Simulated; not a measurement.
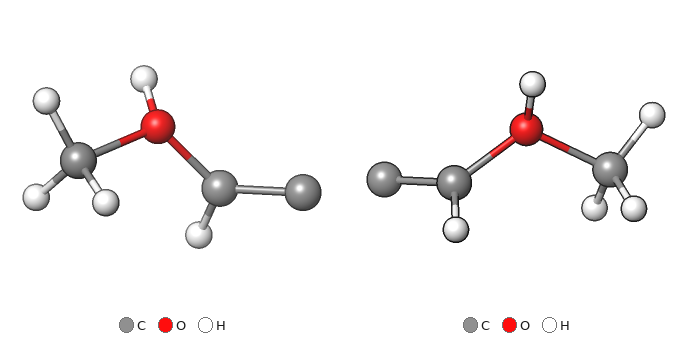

Two views of one molecule.

State: charge +1, singlet. Computed geometry: PBE-D4/def2-SVP optimisation. No frequency run is at hand to confirm it as a minimum.

Question: Which formula does it have?

Answer: C3H5O(+), 9 atoms: 3 carbon, 5 hydrogen and 1 oxygen.

Question: Count the bonded pairs by element.

Answer: 4 C–H, 2 C–O, 1 C–C, 1 O–H. Sticks follow a distance rule.

Question: What is the point group of this geometry?

Answer: C1.

Timing: the run behind this (9 atoms in its input) took 11 s of wall time on 2 threads of Arm Neoverse V2. The host was shared, and the program was a development build.
